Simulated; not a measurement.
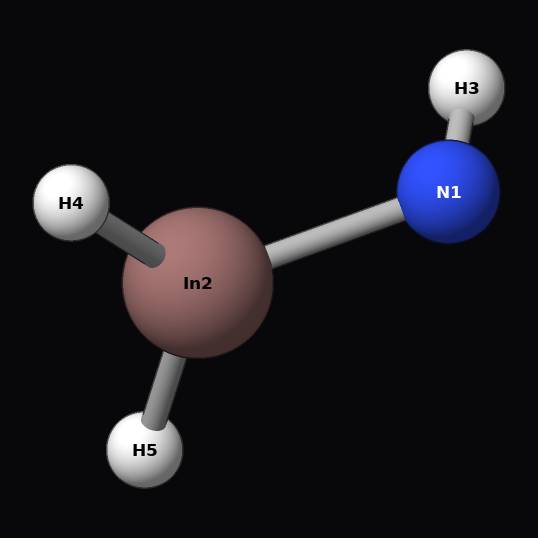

The questions are on Mulliken charges. State: neutral, doublet. Computed geometry: PBE0-D4/def2-TZVP optimisation. No frequency run is at hand to confirm it as a minimum. Method: UKS PBE0-D4/def2-TZVP, core potentials on In.

Give the Mulliken charges atom by atom.

```tsv
atom	value (e)
N1	−0.53
In2	0.50
H3	0.22
H4	−0.09
H5	−0.09
```

Mulliken values depend strongly on the basis set and can even reverse the polarity of a bond.

Timing: the PBE0-D4/def2-TZVP relaxation behind this (5 atoms in its input) needed 49 s (wall time) on 2 threads of Arm Neoverse N1. The host was shared, and the program was a development build.
